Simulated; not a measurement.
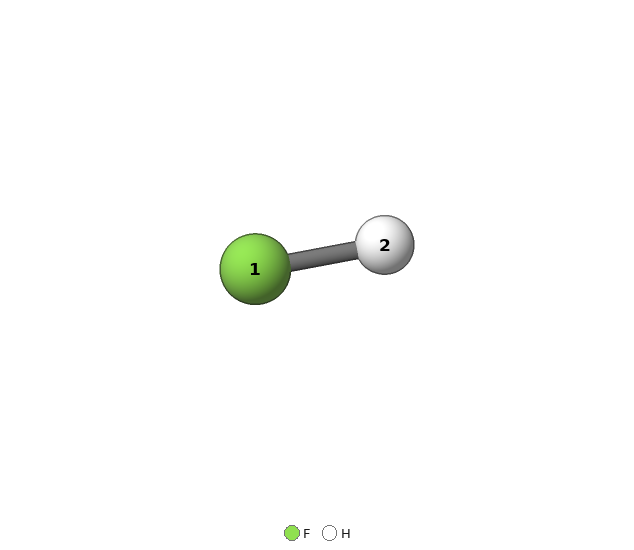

The atoms are numbered. The computed structure is the end point of a PBE0-D4/def2-TZVP optimisation. No frequency run is at hand to confirm it as a minimum.

List the bonds and their lengths.

```json
{"bond": "F1–H2", "length (Å)": "0.920"}
```

Timing: the PBE0-D4/def2-TZVP relaxation behind this (2 atoms in its input) took 0.5 s on 2 threads of Arm Neoverse V2. The host was shared, so the time is rough. The program was a development build.
